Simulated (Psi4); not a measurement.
Property calculation of BOF

System: BOF, SMILES O=BF.
Method: PBE0/def2-TZVPP, RKS (Psi4 1.11).

The geometry comes from this level: PBE0-D4/def2-TZVP.

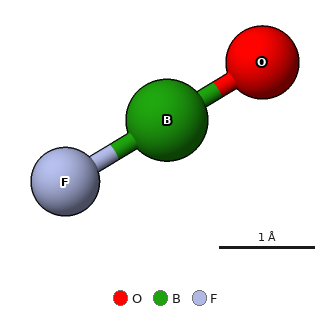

**Figure 1.** The structure as given in the input (ball-and-stick view, seen at an oblique angle). Bond lengths as drawn: B–F 1.28 Å and B–O 1.21 Å.

**The input (calc.py)**
```python
import psi4

psi4.set_memory(1600000000)
psi4.set_num_threads(1)
psi4.set_output_file('bfo.out', False)

molecule = psi4.geometry("""
O      0.983100    -0.565100     0.479900
B      0.020300    -0.011600     0.009900
F     -1.003400     0.576800    -0.489800
symmetry c1
""")

psi4.set_options({
    'basis': 'def2-TZVPP',
    'puream': True,
    'scf_type': 'pk',
    'dft_radial_points': 99,
    'dft_spherical_points': 590,
})

e, wfn = psi4.energy("pbe0", molecule=molecule, return_wfn=True)
psi4.oeprop(wfn, "DIPOLE", "QUADRUPOLE", "MULLIKEN_CHARGES", "LOWDIN_CHARGES", title="PBE0")
print('E =', round(e, 9))
```

Hardware: 1 thread of INTEL XEON PLATINUM @ 2.10GHz (Emerald Rapids), 24 GiB of memory available, shared host.

Run as:
```bash
python calc.py
```

**Output**
```
Psi4 1.11 release

   => Loading Basis Set <=

    Name: DEF2-TZVPP
    Role: ORBITAL
    Keyword: BASIS

         ---------------------------------------------------------
                                   SCF
                              RKS Reference
                        1 Threads,   1525 MiB Core
         ---------------------------------------------------------

  ==> Geometry <==

    Molecular point group: c1
    Full point group: C1

    Geometry (in Angstrom), charge = 0, multiplicity = 1:

       Center              X                  Y                   Z               Mass
    ------------   -----------------  -----------------  -----------------  -----------------
         O            0.000039578204    -0.000002129616     1.316131406534    15.994914619570
         B            0.000039578204    -0.000002129616     0.110210144594    11.009305360000
         F           -0.000056256230     0.000003027024    -1.171927262547    18.998403162730

  Running in c1 symmetry.

  Rotational constants: A = 933332776.82039  B =      0.31257  C =      0.31257 [cm^-1]
  Rotational constants: A = 27980612729495.05859  B =   9370.53045  C =   9370.53045 [MHz]
  Nuclear repulsion =   51.438950129702292

  Charge       = 0
  Multiplicity = 1
  Electrons    = 22
  Nalpha       = 11
  Nbeta        = 11

  ==> Algorithm <==

  SCF Algorithm Type is PK.
  DIIS enabled.
  MOM disabled.
  Fractional occupation disabled.
  Guess Type is SAD.
  Energy threshold   = 1.00e-06
  Density threshold  = 1.00e-06
  Integral threshold = 1.00e-12

  ==> Primary Basis <==

  Basis Set: DEF2-TZVPP
    Blend: DEF2-TZVPP
    Number of shells: 33
    Number of basis functions: 93
    Number of Cartesian functions: 108
    Spherical Harmonics?: true
    Max angular momentum: 3

  ==> DFT Potential <==

   => LibXC <=

    Version 7.1.2

   => Composite Functional: PBE0 <=

    PBE0 Hyb-GGA Exchange-Correlation Functional

    Deriv               =              1
    GGA                 =           TRUE
    Meta                =          FALSE

    Exchange Hybrid     =           TRUE
    MP2 Hybrid          =          FALSE

   => Exchange Functionals <=

    0.7500   Perdew, Burke & Ernzerhof

   => Exact (HF) Exchange <=

    0.2500               HF

   => Correlation Functionals <=

    1.0000   Perdew, Burke & Ernzerhof

   => LibXC Density Thresholds  <==

    XC_HYB_GGA_XC_PBEH:  1.00E-15

   => Molecular Quadrature <=

    Radial Scheme          =       TREUTLER
    Pruning Scheme         =           NONE
    Nuclear Scheme         =       TREUTLER

    Blocking Scheme        =         OCTREE
    BS radius alpha        =              1
    Pruning alpha          =              1
    Radial Points          =             99
    Spherical Points       =            590
    Total Points           =         170514
    Total Blocks           =           1303
    Max Points             =            256
    Max Functions          =             91
    Weights Tolerance      =       1.00E-15

  ==> Integral Setup <==

  Using in-core PK algorithm.
   Calculation information:
      Number of atoms:                   3
      Number of AO shells:              33
      Number of primitives:             60
      Number of atomic orbitals:       108
      Number of basis functions:        93

      Integral cutoff                 1.00e-12
      Number of threads:                 1

  Performing in-core PK
  Using 19110012 doubles for integral storage.
  We computed 146241 shell quartets total.
  Whereas there are 157641 unique shell quartets.

  ==> DiskJK: Disk-Based J/K Matrices <==

    J tasked:                  Yes
    K tasked:                  Yes
    wK tasked:                  No
    Memory [MiB]:              759
    Schwarz Cutoff:          1E-12

  Cached 100.0% of DFT collocation blocks in 0.376 [GiB].

  Minimum eigenvalue in the overlap matrix is 1.5781735356E-04.
  Reciprocal condition number of the overlap matrix is 3.1260723721E-05.
    Using symmetric orthogonalization.

  ==> Pre-Iterations <==

  SCF Guess: Superposition of Atomic Densities via on-the-fly atomic UHF (no occupation information).

   -------------------------
    Irrep   Nso     Nmo
   -------------------------
     A         93      93
   -------------------------
    Total      93      93
   -------------------------

  ==> Iterations <==

                        Total Energy        Delta E     RMS |[F,P]|

   @RKS iter SAD:  -199.18995449817382   -1.99190e+02   0.00000e+00
   @RKS iter   1:  -199.65889881382057   -4.68944e-01   8.55187e-03 ADIIS/DIIS
   @RKS iter   2:  -198.83422386249927    8.24675e-01   1.69906e-02 ADIIS/DIIS
   @RKS iter   3:  -199.86469931406367   -1.03048e+00   2.21485e-03 ADIIS/DIIS
   @RKS iter   4:  -199.87665281841618   -1.19535e-02   1.05946e-03 ADIIS/DIIS
   @RKS iter   5:  -199.87914794780968   -2.49513e-03   1.82679e-04 ADIIS/DIIS
   @RKS iter   6:  -199.87924979483563   -1.01847e-04   4.08884e-05 DIIS
   @RKS iter   7:  -199.87925524675055   -5.45191e-06   3.60080e-06 DIIS
   @RKS iter   8:  -199.87925528404705   -3.72965e-08   4.01618e-07 DIIS
  Energy and wave function converged.

  ==> Post-Iterations <==

   Electrons on quadrature grid:
      Ntotal   =   22.0000000444 ; deviation = 4.438e-08

    Orbital Energies [Eh]
    ---------------------

    Doubly Occupied:

       1A    -24.858766     2A    -19.214095     3A     -6.882000
       4A     -1.329806     5A     -1.028026     6A     -0.636532
       7A     -0.552512     8A     -0.552512     9A     -0.448523
      10A     -0.378017    11A     -0.378017

    Virtual:

      12A     -0.017814    13A      0.046823    14A      0.046823
      15A      0.115553    16A      0.146906    17A      0.146906
      18A      0.199521    19A      0.386617    20A      0.386617
      21A      0.398443    22A      0.491454    23A      0.491454
      24A      0.516611    25A      0.619444    26A      0.631980
      27A      0.631980    28A      0.706659    29A      0.735547
      30A      0.735547    31A      0.863266    32A      0.864259
      33A      0.864259    34A      0.968062    35A      1.184556
      36A      1.351981    37A      1.351981    38A      1.428132
      39A      1.681071    40A      1.681071    41A      1.687424
      42A      1.687424    43A      1.697488    44A      1.697488
      45A      1.875706    46A      1.875706    47A      1.900262
      48A      1.900262    49A      2.081513    50A      2.242410
      51A      2.380784    52A      2.380784    53A      2.442043
      54A      2.442043    55A      2.571104    56A      2.795290
      57A      2.795290    58A      2.969232    59A      3.031676
      60A      3.076237    61A      3.076237    62A      3.711291
      63A      3.711291    64A      4.045758    65A      4.268020
      66A      4.520675    67A      5.167052    68A      5.167052
      69A      5.398527    70A      5.398527    71A      5.792966
      72A      5.792966    73A      6.298647    74A      6.360583
      75A      6.360583    76A      6.773429    77A      6.773429
      78A      6.802869    79A      6.802869    80A      6.948795
      81A      6.948795    82A      7.025239    83A      7.119451
      84A      7.119451    85A      7.595075    86A      8.322662
      87A      8.322663    88A      8.807027    89A      8.807027
      90A      8.997892    91A     16.557195    92A     43.724877
      93A     57.484056

    Final Occupation by Irrep:
              A
    DOCC [    11 ]
    NA   [    11 ]
    NB   [    11 ]

  @RKS Final Energy:  -199.87925528404705

   => Energetics <=

    Nuclear Repulsion Energy =             51.4389501297022917
    One-Electron Energy =                -377.7123020516416432
    Two-Electron Energy =                 143.7873794148449917
    DFT Exchange-Correlation Energy =     -17.3932827769526845
    Empirical Dispersion Energy =           0.0000000000000000
    VV10 Nonlocal Energy =                  0.0000000000000000
    Total Energy =                       -199.8792552840470478

Computation Completed

Properties will be evaluated at   0.000000,   0.000000,   0.000000 [a0]

Properties computed using the SCF density matrix

 Multipole Moments:

 ------------------------------------------------------------------------------------
     Multipole            Electronic (a.u.)      Nuclear  (a.u.)        Total (a.u.)
 ------------------------------------------------------------------------------------

 L = 1.  Multiply by 2.5417464519 to convert [e a0] to [Debye]
 Dipole X            :          0.0000195            0.0000155            0.0000351
 Dipole Y            :         -0.0000011           -0.0000008           -0.0000019
 Dipole Z            :         -1.8511356            1.0067641           -0.8443715
 Magnitude           :                                                    0.8443715

 ------------------------------------------------------------------------------------

	total time  =          5 seconds =       0.08 minutes

Properties will be evaluated at   0.000000,   0.000000,   0.000000 [a0]

Properties computed using the PBE0 density matrix

 Multipole Moments:

 ------------------------------------------------------------------------------------
     Multipole            Electronic (a.u.)      Nuclear  (a.u.)        Total (a.u.)
 ------------------------------------------------------------------------------------

 L = 1.  Multiply by 2.5417464519 to convert [e a0] to [Debye]
 Dipole X            :          0.0000195            0.0000155            0.0000351
 Dipole Y            :         -0.0000011           -0.0000008           -0.0000019
 Dipole Z            :         -1.8511356            1.0067641           -0.8443715
 Magnitude           :                                                    0.8443715

 L = 2.  Multiply by 1.3450342976 to convert [e a0^2] to [Debye ang]
 Quadrupole XX       :        -10.5984381            0.0000002          -10.5984379
 Quadrupole XY       :          0.0000000           -0.0000000            0.0000000
 Quadrupole XZ       :         -0.0038549            0.0036849           -0.0001700
 Quadrupole YY       :        -10.5984379            0.0000000          -10.5984379
 Quadrupole YZ       :          0.0002074           -0.0001983            0.0000091
 Quadrupole ZZ       :       -108.6323855           93.8442555          -14.7881301
 Traceless XX        :         32.6779824          -31.2814184            1.3965641
 Traceless YY        :         32.6779826          -31.2814185            1.3965641
 Traceless ZZ        :        -65.3559650           62.5628369           -2.7931281

 ------------------------------------------------------------------------------------
  Mulliken Charges: (a.u.)
   Center  Symbol    Alpha    Beta     Spin     Total
       1     O     4.08268  4.08268  0.00000 -0.16537
       2     B     2.31967  2.31967  0.00000  0.36066
       3     F     4.59765  4.59765  0.00000 -0.19529

   Total alpha = 11.00000, Total beta = 11.00000, Total charge =  0.00000

  Lowdin Charges: (a.u.)
   Center  Symbol    Alpha    Beta     Spin     Total
       1     O     3.88707  3.88707  0.00000  0.22585
       2     B     2.81729  2.81729  0.00000 -0.63457
       3     F     4.29564  4.29564  0.00000  0.40872

  Total alpha = 11.00000, Total beta = 11.00000, Total charge =  0.00000
```

**Standard output**
```
E = -199.879255284
```

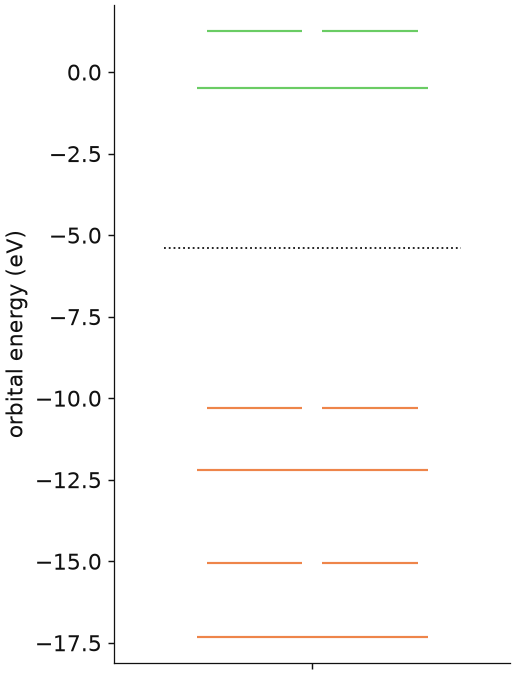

**Figure 2.** Orbital energies near the frontier; the dotted line parts filled from empty levels, and levels within 0.02 eV of each other stand side by side. Highest filled −10.29 eV, lowest empty −0.48 eV, 9.81 eV apart.

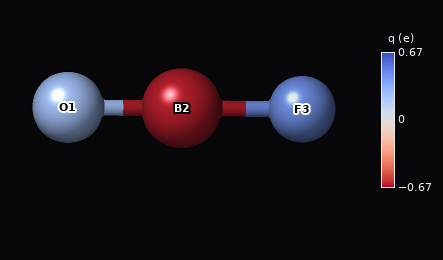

**Figure 3.** Löwdin charges, as the colour of each atom (ball-and-stick view, seen on its broad side; atoms are numbered from 1 in the order of the input). By element: O +0.23, B −0.63 and F +0.41 e.

**Results in brief**

```tsv
quantity	value
outcome	converged
total energy	−199.879255 hartree
basis functions	93
HOMO	−10.29 eV
LUMO	−0.48 eV
dipole moment	2.15 D
wall time	6 s
peak memory	0.74 GiB
```
